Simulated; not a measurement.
# LaBi (model cell, started as CsCl type): a soft mode frozen in

Which phase does LaBi (model cell, started as CsCl type) fall into along its unstable mode, and how much energy does it gain?

Program: an electronic-structure code. Level of theory: DFT PBEsol, scalar-relativistic, plane waves, PAW. Results are calculated unless marked as measured.

The structure was built from a prototype and need not be the compound's stable phase.

## Step 1: Starting point

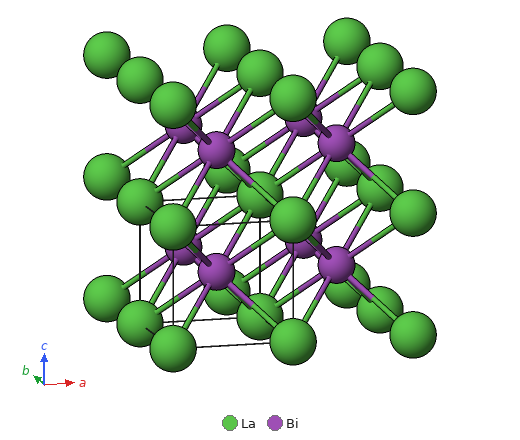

The starting structure, seen slightly off an axis (lanthanum green, bismuth purple). 2×2×2 cells are drawn. Some periodic images of atoms are drawn too.

## Step 2: The dispersion

The cell comes from relaxations at this level that are not shown. Stability and thermal properties need the whole zone. Linear response on a 4×4×4 q mesh gives force constants as far as a supercell of that size would.

The input, input.yaml:

```yaml
crystal:
  lattice:
    - [3.9810793579, 0.0, 0.0]
    - [0.0, 3.9810793579, 0.0]
    - [0.0, 0.0, 3.9810793579]
  atoms:
    - { symbol: La, position: [0.0, 0.0, 0.0] }
    - { symbol: Bi, position: [0.5, 0.5, 0.5] }
kpoints:
  mp_grid: { grid: [12, 12, 12] }
hamiltonian:
  xc: pbesol
scf:
  occupations: { method: methfessel_paxton, width: 0.15 }
output:
  eigenvalues: true
phonons:
  method: dfpt
  qmesh: [4, 4, 4]
  temperatures: { t_max: 1000, t_step: 50 }
  qpath:
    path:
      - [[0.0, 0.0, 0.0], [0.0, 0.5, 0.0], [0.5, 0.5, 0.0], [0.0, 0.0, 0.0], [0.5, 0.5, 0.5], [0.0, 0.5, 0.0]]
      - [[0.5, 0.5, 0.5], [0.5, 0.5, 0.0]]
    npoints: 10
```

The run is started by

```
dft run input.yaml --threads 4 --pin off --max-ram 7168MiB --backend cpu --events-out ev --progress --plain --runs-dir out
```

Numbers of over 12 decimals in the logs are rounded to 6 here.

What it wrote:

```text
Engine: dft, aarch64-unknown-linux-gnu
Pseudopotentials: kind: paw
Pseudopotential: La, paw, valence charge 11, recommended cutoff 420 eV (normal), La.paw
Pseudopotential: Bi, paw, valence charge 15, recommended cutoff 420 eV (normal), Bi.paw
Functional definition: PBEsol
  exchange = pbesol_x
  correlation = pbesol_c
Crystal: 2 atoms, lattice volume = 63.096 Å³
Basis set: ecut = 420 eV, 1237 PW (Γ), exchange–correlation on 54×54×54 points (8 copies of the dense FFT grid, shifted against one another)
Bands: 17, of which v1, the nominal top of the filled ones, is band 13 counted from 1 (12 counted from 0)
Symmetry: 48 space group operations
k-points: 84 of 1728
Non-local potential: La, projectors of the file, l = 0: 3, l = 1: 2, l = 2: 2, l = 3: 3
Non-local potential: Bi, projectors of the file, l = 0: 2, l = 1: 2, l = 2: 2, l = 3: 2
PAW form: soft (Blöchl's): semilocal exchange-correlation on the pseudo side does not see the compensation charge
PAW frozen core: La, regenerated for the run's functional, and the local potential with it (the file was generated under x = pbe(κ = 0.804, μ = 0.219515), c = pbe(β = 0.066725))
PAW frozen core: Bi, regenerated for the run's functional, and the local potential with it (the file was generated under x = pbe(κ = 0.804, μ = 0.219515), c = pbe(β = 0.066725))
PAW one-centre angular grid: La, 590 points (default); XC on 64 Gauss nodes
PAW one-centre angular grid: Bi, 590 points (default); XC on 64 Gauss nodes
Initial density: superposition of atomic densities (neutral atoms: chi_scale 0, normalization atom), corrected by the library's trained network
Initial wavefunctions: pseudopotential atomic-orbital guess
Functional: x = pbesol(κ = 0.804, μ = 0.123457), c = pbesol(β = 0.046)
SCF iter   1: F=—  HF=-18405.011256 eV  |F-HF|=—  |Δ(HF+E_count)|=         —  Δρ=7.38e-3  dr2=6.63e-2  ethr=1.77e-3  ⟨swp⟩=4.1  Hψ=5948  notcnv=0
preconditioner: auto → Kerker (q_TF=auto, 2.354 Å⁻¹)  [metal: Δε(μ)=0.012 eV  Ē_g=16.039 eV  σ=0.150 eV  W_gap=0.07  n_scr=18 (ndim 8)  ℏωp=22.9 eV  f_vac=0.000  D(μ)=1.92/eV (n_scr^D=18)]
SCF iter   2: F=—  HF=-18405.001683 eV  |F-HF|=—  |Δ(HF+E_count)|=   9.57e-3  S|Δr|=    0.00e0  Δρ=4.24e-3  dr2=2.02e-2  ethr=2.55e-4  ⟨swp⟩=1.0  Hψ=2101  notcnv=0
SCF iter   3: F=—  HF=-18404.998028 eV  |F-HF|=—  |Δ(HF+E_count)|=   3.66e-3  S|Δr|=    0.00e0  Δρ=7.63e-4  dr2=3.97e-4  ethr=7.78e-5  ⟨swp⟩=2.0  Hψ=2133  notcnv=0
SCF iter   4: F=—  HF=-18404.998014 eV  |F-HF|=—  |Δ(HF+E_count)|=   1.37e-5  S|Δr|=    0.00e0  Δρ=2.32e-4  dr2=3.15e-5  ethr=1.53e-6  ⟨swp⟩=2.0  Hψ=2458  notcnv=0
SCF iter   5: F=—  HF=-18404.998020 eV  |F-HF|=—  |Δ(HF+E_count)|=   6.48e-6  S|Δr|=    0.00e0  Δρ=4.31e-5  dr2=1.13e-6  ethr=1.21e-7  ⟨swp⟩=2.0  Hψ=1617  notcnv=0
SCF iter   6: F=—  HF=-18404.998026 eV  |F-HF|=—  |Δ(HF+E_count)|=   5.79e-6  S|Δr|=    0.00e0  Δρ=7.14e-6  dr2=2.38e-8  ethr=4.35e-9  ⟨swp⟩=2.4  Hψ=2483  notcnv=0
SCF iter   7: F=—  HF=-18404.998026 eV  |F-HF|=—  |Δ(HF+E_count)|=   5.34e-9  S|Δr|=    0.00e0  Δρ=1.57e-6  dr2=1.04e-9  ethr=9.15e-11  ⟨swp⟩=2.1  Hψ=2378  notcnv=0
SCF iter   8: F=—  HF=-18404.998026 eV  |F-HF|=—  |Δ(HF+E_count)|=  2.91e-11  S|Δr|=    0.00e0  Δρ=3.76e-7  dr2=5.12e-11  ethr=4.01e-12  ⟨swp⟩=2.1  Hψ=2456  notcnv=0
SCF iter   9: F=-18404.998026 eV  HF=-18404.998026 eV  |F-HF|=3.64e-12  |Δ(HF+E_count)|=  2.55e-11  S|Δr|=    0.00e0  Δρ=6.75e-8  dr2=2.34e-12  ethr=1.00e-12  ⟨swp⟩=6.5  Hψ=7609  notcnv=0
SCF 1 converged in 9 iterations: F = -18404.998026 eV  dr2 = 2.34e-12
  greatest PAW one-centre occupation: 0.987 electrons in one spin orbital (limit 2), on the Bi atom at site 1 (counted from 0), in its partial waves of l = 2
Initial density: read from a saved state, or passed on in memory by an earlier SCF of this step, an earlier step, the calling program or the single point that the run made first
iter 1 solved again at ethr=1.68e-7 eV; its pass at ethr=3.10e-3 eV (dr2=4.36e-5 eV) is discarded
SCF iter   1: F=—  HF=-18404.998022 eV  |F-HF|=—  |Δ(HF+E_count)|=         —  Δρ=1.12e-6  dr2=7.35e-10  ethr=1.68e-7  ⟨swp⟩=3.7  Hψ=10999  notcnv=0
eigensolver tolerance schedule: the retry pair's looser diagonalisation over-reported the residual by 59331.27 of it (diagonalisation noise at an unbounded share of the residual, at the tolerance the schedule requests for it); recorded, not acted on — ethr = c·dr2/N_el stays at c = 1.0e-1
preconditioner: auto → Kerker (q_TF=auto, 2.354 Å⁻¹)  [metal: Δε(μ)=0.039 eV  Ē_g=15.925 eV  σ=0.150 eV  W_gap=0.22  n_scr=18 (ndim 8)  ℏωp=22.9 eV  f_vac=0.000  D(μ)=2.07/eV (n_scr^D=18)]
SCF iter   2: F=—  HF=-18404.998026 eV  |F-HF|=—  |Δ(HF+E_count)|=   3.72e-6  S|Δr|=    0.00e0  Δρ=5.55e-7  dr2=1.61e-10  ethr=2.83e-12  ⟨swp⟩=4.0  Hψ=4649  notcnv=0
SCF iter   3: F=—  HF=-18404.998026 eV  |F-HF|=—  |Δ(HF+E_count)|=  2.55e-11  S|Δr|=    0.00e0  Δρ=3.64e-7  dr2=7.17e-11  ethr=1.00e-12  ⟨swp⟩=1.0  Hψ=1428  notcnv=0
SCF iter   4: F=—  HF=-18404.998026 eV  |F-HF|=—  |Δ(HF+E_count)|=  2.18e-11  S|Δr|=    0.00e0  Δρ=1.79e-7  dr2=1.96e-11  ethr=1.00e-12  ⟨swp⟩=1.0  Hψ=1428  notcnv=0
SCF iter   5: F=-18404.998026 eV  HF=-18404.998026 eV  |F-HF|=3.64e-12  |Δ(HF+E_count)|=    0.00e0  S|Δr|=    0.00e0  Δρ=1.00e-7  dr2=5.90e-12  ethr=1.00e-12  ⟨swp⟩=2.3  Hψ=2914  notcnv=0
SCF 2 converged in 5 iterations: F = -18404.998026 eV  dr2 = 5.90e-12
phonons: the bands overlap, so this run is a metal and interpolates without the dipole-dipole term. If the crystal is really an insulator or semiconductor, its LO-TO splitting is missing
NSCF: frozen V_eff on 84 k-points
WARN: eigensolver did not converge in 14 slots of this pass, the one above among them; of largest residual over every band (k=78): 1 band(s) unlocked (lowest unlocked band 16, counted from 0; max residual 1.19e-2 eV among the unlocked bands, 1.19e-2 eV over every band); of lowest unlocked band (k=8): band 16
NSCF: frozen V_eff on 196 k-points
DFPT response loops at q = (0, 0, 0) (fractional): preconditioner auto → Kerker (q_TF=auto, 2.354 Å⁻¹) (partly filled bands, converged f_vac=0.000); β = 1.00, the filter's whole step (`scf.mixing.beta` (0.50) is not read by the response loops under this deck's `scf.mixing.preconditioner`; to damp them name `kerker` or `kerker_dos`, under which they read `scf.mixing.beta`, and type it under 1.00, their step now; both keys bind the ground state too); Broyden in place of MSR1
NSCF: frozen V_eff on 1176 k-points
DFPT response loops at q = (0, 0, 0.25) (fractional): mixed as the last ones told, above
NSCF: frozen V_eff on 686 k-points
DFPT response loops at q = (0, 0, -0.5) (fractional): mixed as the last ones told, above
NSCF: frozen V_eff on 2016 k-points
DFPT response loops at q = (0, 0.25, 0.25) (fractional): mixed as the last ones told, above
NSCF: frozen V_eff on 1176 k-points
DFPT response loops at q = (0, 0.25, -0.5) (fractional): mixed as the last ones told, above
NSCF: frozen V_eff on 686 k-points
DFPT response loops at q = (0, -0.5, -0.5) (fractional): mixed as the last ones told, above
NSCF: frozen V_eff on 1872 k-points
DFPT response loops at q = (0.25, 0.25, 0.25) (fractional): mixed as the last ones told, above
NSCF: frozen V_eff on 2016 k-points
DFPT response loops at q = (0.25, 0.25, -0.5) (fractional): mixed as the last ones told, above
NSCF: frozen V_eff on 1176 k-points
DFPT response loops at q = (0.25, -0.5, -0.5) (fractional): mixed as the last ones told, above
NSCF: frozen V_eff on 392 k-points
DFPT response loops at q = (-0.5, -0.5, -0.5) (fractional): mixed as the last ones told, above
SCF converged after 9 iterations
Stability not checked: this state was not tested for a lower state beside it, because cold or Methfessel-Paxton smearing, or corrected tetrahedra, fill the levels in a way that the test cannot read (fill_not_monotonic; see scf.lower_state_search)
Free energy (F): -18404.998026 eV
Harris-Foulkes:  -18404.998026 eV  (|F-HF|=3.64e-12)
Internal energy: -18404.998155 eV  (E = F + TS)
E sigma→0 (E₀):  -18404.998058 eV
Entropy (-TS):   0.000128 eV (0.064 meV/atom)
Fermi energy:    12.199383 eV
--- Per-component energies (eV) ---
  E_band       = -98.264932
  E_kinetic    = 497.069757
  E_local      = -1748.013287  (includes V_loc(G=0)·N_el)
  E_nonlocal   = 657.957438
  E_hartree    = 570.008206
  E_xc         = -288.498804
  E_vxc        = -291.499336  (∫ρ·V_xc dr)
  E_paw        = -15839.754759  (= ΣΔE_a)
  E_vpaw       = -353.795436  (= ΣTr[D̂ρ^β])
  E_aug_tail   = -0.000461  (compensation charges beyond the density's cutoff)
  E_ewald      = -2254.025507
  E_core_change = 0.259262  (= ΣΔE_core)
  E_smearing   = 0.000128  (= −TS)
  E_closure    = -0.000000  (closes the sum)
  Σ components = -18404.998026   (vs F -18404.998026, Δ=0.00e0)
--- Band table (eV; the first three rows and the last of 84) ---
  k-point 0: bands = [... 9 lower, 1.0295, 11.5210, 11.5210, 12.5519, 12.5519, 12.5519, 13.9092, 13.9092]
  k-point 1: bands = [... 9 lower, 1.1017, 11.2816, 11.5506, 12.4750, 12.4783, 12.4783, 13.8957, 13.9099]
  k-point 2: bands = [... 9 lower, 1.3016, 10.4998, 11.6356, 12.2752, 12.2752, 12.7088, 13.8552, 13.9139]
  k-point 83: bands = [... 9 lower, 2.8166, 8.5926, 8.5926, 8.5926, 13.9207, 13.9207, 13.9207, 14.1582]
--- Phonons (Γ-DFPT): 2 representative perturbations + reference (Σ response iterations 6) ---
  ASR residual: 4.728e-5 → 0.000e0 eV/Å²; symmetrization residual: 1.958e-5 eV/Å²
  ASR residual per site (eV/Å²): 2.05e-5 4.73e-5
  Γ frequencies (cm⁻¹): 0.00 0.00 0.00 79.62 79.62 79.62
--- Phonons (arbitrary-q DFPT): 10 irreducible q on the 4×4×4 mesh ---
  q = [0.0000, 0.0000, 0.0000] (star 1, of the zone-centre solve; hermiticity 2.01e-5, symmetrization 6.82e-12): -0.00 0.00 0.00 79.62 79.62 79.62
  q = [0.0000, 0.0000, 0.2500] (star 6, 4 solved perturbations in 1848 linear systems a pass and spin channel, the states on 588 of 1728 k-point pairs; hermiticity 1.02e-5, symmetrization 8.81e-13): -29.69 -29.69 55.97 68.90 68.90 88.62
  q = [0.0000, 0.0000, -0.5000] (star 3, 4 solved perturbations in 1078 linear systems a pass and spin channel, the states on 343 of 1728 k-point pairs; hermiticity 1.01e-13, symmetrization 4.82e-13): -53.79 -53.79 58.91 58.91 83.26 86.10
  q = [0.0000, 0.2500, 0.2500] (star 12, 4 solved perturbations in 3108 linear systems a pass and spin channel, the states on 1008 of 1728 k-point pairs; hermiticity 6.74e-6, symmetrization 5.51e-13): -40.98 35.57 59.91 68.53 75.17 102.25
  q = [0.0000, 0.2500, -0.5000] (star 12, 6 solved perturbations on 588 of 1728 k-point pairs; hermiticity 3.23e-6, symmetrization 2.70e-14): -42.94 48.17 53.84 56.24 94.86 106.41
  q = [0.0000, -0.5000, -0.5000] (star 3, 4 solved perturbations in 1078 linear systems a pass and spin channel, the states on 343 of 1728 k-point pairs; hermiticity 5.58e-6, symmetrization 8.93e-13): -53.23 35.44 50.38 50.38 117.94 117.94
  q = [0.2500, 0.2500, 0.2500] (star 8, 2 solved perturbations on 936 of 1728 k-point pairs; hermiticity 2.18e-6, symmetrization 4.54e-13): 42.94 42.94 57.22 79.92 90.67 90.67
  q = [0.2500, 0.2500, -0.5000] (star 12, 4 solved perturbations in 3108 linear systems a pass and spin channel, the states on 1008 of 1728 k-point pairs; hermiticity 2.02e-6, symmetrization 8.22e-13): 44.88 48.66 55.20 70.70 96.35 108.33
  q = [0.2500, -0.5000, -0.5000] (star 6, 4 solved perturbations in 1848 linear systems a pass and spin channel, the states on 588 of 1728 k-point pairs; hermiticity 4.51e-6, symmetrization 2.95e-13): 55.89 55.89 58.91 60.81 105.28 105.28
  q = [-0.5000, -0.5000, -0.5000] (star 1, 2 solved perturbations on 196 of 1728 k-point pairs; hermiticity 3.54e-13, symmetrization 1.33e-12): 75.30 75.30 75.30 84.99 84.99 84.99
  sum rule: each row above includes the acoustic sum rule's correction from the zone centre's row sums; it moved no ω² by more than (0.25 cm⁻¹)²
  mesh force constants: q→R imaginary residual 3.34e-18; ASR residual 4.728e-5 → 0.000e0 eV/Å²; symmetrization residual 3.109e-15 eV/Å²
  interpolated dispersion: 62 rows × 6 modes
  density of states and harmonic sums: on the 16×16×16 q-mesh, interpolated from the force constants of a 4×4×4 supercell (no non-analytic term)
  largest difference from the sums on the solved wave vectors: F 7.57e-3 eV, S 1.54e-5 and C_V 7.82e-6 eV/K
  zero-point energy: 0.022547 eV/cell   skipped modes (ω ≤ 0): 142, of them read as no rigid motion or as one in doubt: 139 (8.401e-1 modes/cell left out, lowest -53.79 cm⁻¹)   left out of the sums: 1.40e-1 of the cell's modes: C_V's classical limit lies that fraction below 3 k_B per atom; for a crystal, a wire or a layer, F and S can be off by more, and a phonons.interpolated_qmesh denser along its periods is the remedy for the sampling
```

The job ended after 8.3 min (4 threads of Arm Neoverse V2, shared host; peak memory 3.1 GiB; 32 min of CPU time).

Reading the cycles: dr2 is the Hartree energy of the density residual (eV), the measure of convergence; HF is the Harris–Foulkes estimate of the energy, which meets the free energy F at convergence.

Numbers from this step:

```
volume per atom                                         : 31.55 Å³
gap on the k-mesh                                       : 0 eV
sum-rule residual before enforcement                    : 4.73e-5 eV/Å²
lowest frequency on the path                            : -53.79 cm⁻¹
point group                                             : m-3m
highest frequency on the path or at a solved wavevector : 117.9 cm⁻¹
highest optical mode at the zone centre (no LO-TO term) : 79.62 cm⁻¹
lowest optical zone-centre mode                         : 79.62 cm⁻¹
lowest mode on the q mesh (acoustic modes at Γ apart)   : -53.79 cm⁻¹
```

Frequencies (cm⁻¹) solved at each irreducible wavevector; negative means imaginary. Frequencies by wavevector, by row:

```tsv
q in reciprocal lattice units	star	mode 1	mode 2	mode 3	mode 4	mode 5	mode 6
0 0 0	1	0	0	0	79.6	79.6	79.6
0 0 0.25	6	-29.7	-29.7	56	68.9	68.9	88.6
0 0 -0.5	3	-53.8	-53.8	58.9	58.9	83.3	86.1
0 0.25 0.25	12	-41	35.6	59.9	68.5	75.2	102.2
0 0.25 -0.5	12	-42.9	48.2	53.8	56.2	94.9	106.4
0 -0.5 -0.5	3	-53.2	35.4	50.4	50.4	117.9	117.9
0.25 0.25 0.25	8	42.9	42.9	57.2	79.9	90.7	90.7
0.25 0.25 -0.5	12	44.9	48.7	55.2	70.7	96.3	108.3
0.25 -0.5 -0.5	6	55.9	55.9	58.9	60.8	105.3	105.3
-0.5 -0.5 -0.5	1	75.3	75.3	75.3	85	85	85
```

Interpolated from a 4×4×4 q mesh. The phonon branches at the labelled points (cm⁻¹):

```tsv
point	branch 1	branch 2	branch 3	branch 4	branch 5	branch 6
Γ	0	0	0	80	80	80
X	-54	-54	59	59	83	86
M	-53	35	50	50	118	118
Γ	0	0	0	80	80	80
R	75	75	75	85	85	85
X	-54	-54	59	59	83	86
jump to R	75	75	75	85	85	85
M	-53	35	50	50	118	118
```

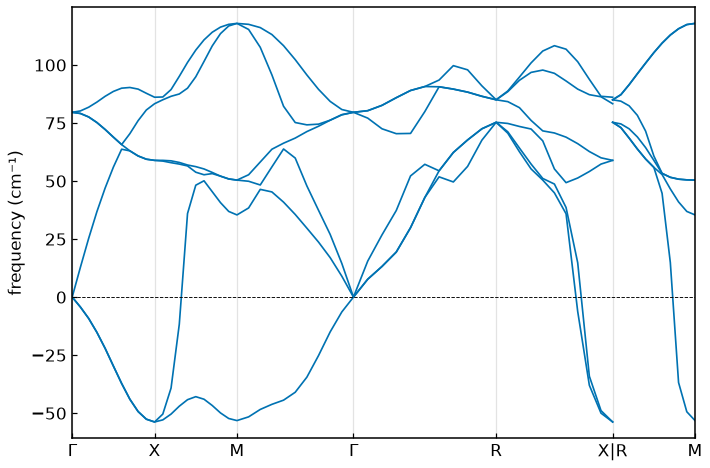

Phonon branches along the path.

Symmetry leaves 10 wavevectors to solve. The lowest mode among them, the acoustic zeros apart, lies at q = (0, 0, -0.5) and is imaginary, 53.8i cm⁻¹, so the energy falls along it.

## Step 3: The mode frozen in, largest atomic shift 0 Å

The mode followed lies at q = (0, 0, -0.5) with frequency 53.8i cm⁻¹ and is 2-fold degenerate, the softest among the wavevectors solved. At small amplitude the distorted cell has space group no. 11 by a symmetry search on the positions. The undistorted cell that holds it gives the zero of energy on the same k mesh.

System of this step: LaBi (model cell, started as CsCl type). Symmetry: Pm-3m, No. 221, cubic system. The conventional cell has a = 3.981 Å, b = 3.981 Å, c = 3.981 Å, α = 90.00°, β = 90.00°, γ = 90.00°. Nearest to La lie 8 Bi at 3.45 Å. Nearest to Bi lie 8 La at 3.45 Å. Farther neighbours are not listed.

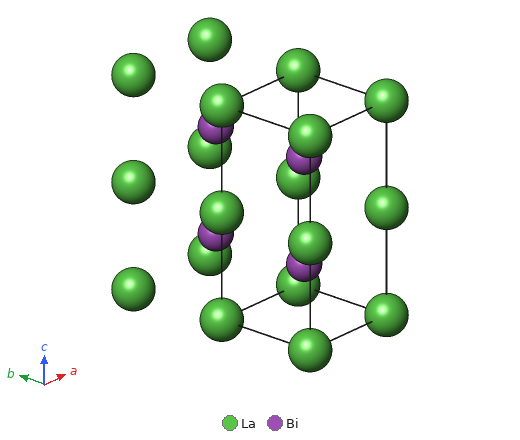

The cell of this step (lanthanum green, bismuth purple). 1×2×1 cells are drawn. Some periodic images of atoms are drawn too.

The input, input.yaml:

```yaml
crystal:
  lattice:
    - [3.9810793579, 0.0, 0.0]
    - [0.0, 3.9810793579, 0.0]
    - [0.0, 0.0, 7.9621587158]
  atoms:
    - { symbol: La, position: [0.0, 0.0, 0.0] }
    - { symbol: La, position: [0.0, 0.0, 0.5] }
    - { symbol: Bi, position: [0.5, 0.5, 0.25] }
    - { symbol: Bi, position: [0.5, 0.5, 0.75] }
kpoints:
  mp_grid: { grid: [10, 10, 6] }
hamiltonian:
  xc: pbesol
scf:
  occupations: { method: methfessel_paxton, width: 0.15 }
output:
  forces: true
  stress: true
  eigenvalues: true
```

What it wrote:

```text
[...]
Crystal: 4 atoms, lattice volume = 126.192 Å³
Basis set: ecut = 420 eV, 2475 PW (Γ), exchange–correlation on 54×54×108 points (8 copies of the dense FFT grid, shifted against one another)
Bands: 32, of which v1, the nominal top of the filled ones, is band 26 counted from 1 (25 counted from 0)
Symmetry: 32 space group operations
[...]
k-points: 84 of 600
[...]
k-point 0: bands = [... 22 lower, 11.5064, 11.5198, 11.5203, 12.0821, 12.5546, 12.5558, 12.5558, 13.5995, ... 2 higher]
  k-point 1: bands = [... 22 lower, 11.5494, 11.5698, 11.5698, 12.0319, 12.4771, 12.4820, 12.4820, 13.6329, ... 2 higher]
  k-point 2: bands = [... 22 lower, 11.6344, 11.7486, 11.7486, 11.9083, 12.2785, 12.2785, 12.7104, 13.6024, ... 2 higher]
  k-point 83: bands = [... 22 lower, 9.2350, 9.2350, 10.2204, 10.2204, 13.2509, 13.2509, 13.8899, 13.8899, ... 2 higher]
[key lines of the parts left out:]
SCF converged after 6 iterations
Free energy (F): -36809.989687 eV
Fermi energy:    12.197171 eV
P = ⅓ Tr σ = 0.0440 GPa (0.440 kbar)
```

Elapsed: 5.1 s, on 4 threads; peak memory 0.59 GiB; 19 s of CPU time.

Numbers from this step:

* pressure: 0.04396 GPa
* energy from the undistorted cell: 0 meV/atom

The run ends at a pressure of 0.04 GPa.

## Step 4: The mode frozen in, largest atomic shift 0.22 Å

The atoms are moved along the unstable eigenvector, the largest shift by 0.22 Å, with the cell fixed.

input.yaml, the sections that differ from step 3:

```yaml
crystal:
  lattice:
    - [3.9810793579, 0.0, 0.0]
    - [0.0, 3.9810793579, 0.0]
    - [0.0, 0.0, 7.9621587158]
  atoms:
    - { symbol: La, position: [0.0201766218, 0.0514463385, 0.0] }
    - { symbol: La, position: [-0.0201766218, -0.0514463385, 0.5] }
    - { symbol: Bi, position: [0.5, 0.5, 0.25] }
    - { symbol: Bi, position: [0.5, 0.5, 0.75] }
# kpoints, hamiltonian, scf, output: as in step 3
```

What it wrote:

```text
[...]
Crystal: 4 atoms, lattice volume = 126.192 Å³
Basis set: ecut = 420 eV, 2475 PW (Γ), exchange–correlation on 54×54×108 points (8 copies of the dense FFT grid, shifted against one another)
Bands: 32, of which v1, the nominal top of the filled ones, is band 26 counted from 1 (25 counted from 0)
Symmetry: 4 space group operations
[...]
k-points: 208 of 600
[...]
k-point 0: bands = [... 22 lower, 11.5357, 11.5922, 11.6017, 11.6581, 12.5329, 12.5352, 12.9821, 13.6213, ... 2 higher]
  k-point 1: bands = [... 22 lower, 11.4618, 11.5589, 11.6280, 11.7649, 12.4517, 12.4997, 12.8888, 13.6610, ... 2 higher]
  k-point 2: bands = [... 22 lower, 11.4409, 11.5553, 11.7035, 12.0016, 12.2290, 12.6408, 12.7957, 13.6374, ... 2 higher]
  k-point 207: bands = [... 22 lower, 9.2424, 9.2424, 10.1862, 10.1862, 13.2709, 13.2709, 13.9108, 13.9108, ... 2 higher]
[key lines of the parts left out:]
SCF converged after 6 iterations
Free energy (F): -36810.018761 eV
Fermi energy:    12.218681 eV
P = ⅓ Tr σ = 0.4883 GPa (4.883 kbar)
```

Elapsed: 11 s, on 4 threads; peak memory 0.86 GiB.

Numbers from this step:

```yaml
pressure: 0.4883 GPa
energy_from_the_undistorted_cell: -7.555 meV/atom
```

The energy, extrapolated to zero smearing, is -7.55 meV/atom against the undistorted cell.

The run ends at a pressure of 0.49 GPa, with forces up to 0.013 eV/Å.

(Continued in part 2 of 3.)

[Logs are printed without paths, hosts, clocks, repeated set-up lines and the standing remarks that a program may print on its own settings, such as how far it seeks lower states.]

[Hosts, paths, dates, database ids (printed as entryN), source tags and the programs' standing remarks are cut or masked in the printed files.]
